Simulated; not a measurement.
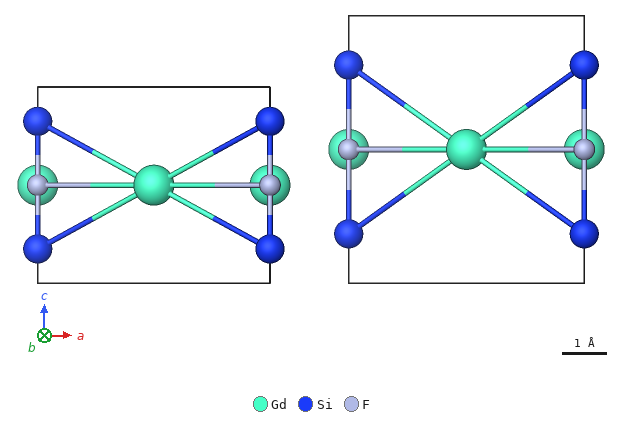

Two geometries of solid Gd$_{3}$Si$_{2}$F (a generated structure, set up in P6/mmm) (coarse preliminary run), drawn at one scale. One is the start of a relaxation, the other its converged end. A ball-and-stick model of the cell of the calculation, seen along the b axis.

Method: DFT PBE, scalar-relativistic, plane waves, PAW. Settings: plane-wave cutoff 420 eV; k-point mesh 3 × 3 × 4; occupations gaussian; smearing width 0.1 eV; collinear spin; cell and atoms relaxed; force threshold 0.04 eV/Å; at most 70 steps.

Which one is relaxed?

Answer. The right one is the relaxed one. The largest moves relative to the cell, 0.061 Å, are those of Si atoms. Gd and F stay in place. The volume changes by +40.3 %, with a = b 6.210 → 6.298 Å (+1.4 %), c 4.544 → 6.197 Å (+36.4 %). Among the contacts that change: Si–Si 2.954 → 3.907 Å, Si–Si 1.589 → 2.289 Å, F–Si 1.477 → 1.954 Å, Gd–Si 3.438 → 3.706 Å. Bond angles that change, for instance: Si–Gd–Si 129.1° → 116.4°, Si–Gd–F 154.6° → 148.2°. The space group stays P6/mmm (No. 191). The energy falls by 9.911 eV per cell of the calculation in 11 accepted moves (13 points after the start). The largest force component goes from 19 to 0.0086 eV/Å. Pressure: 31.78 GPa at the start and 0.05 GPa at the end. At 2 points the geometry stayed and the basis and grid were re-selected for the new cell (energy shift of 0.502 eV per cell of the calculation at most each time). Cost: 110 s on 1 thread of Intel(R) Xeon(R) 6975P-C (Granite Rapids), on a shared host, peak memory 0.66 GiB.
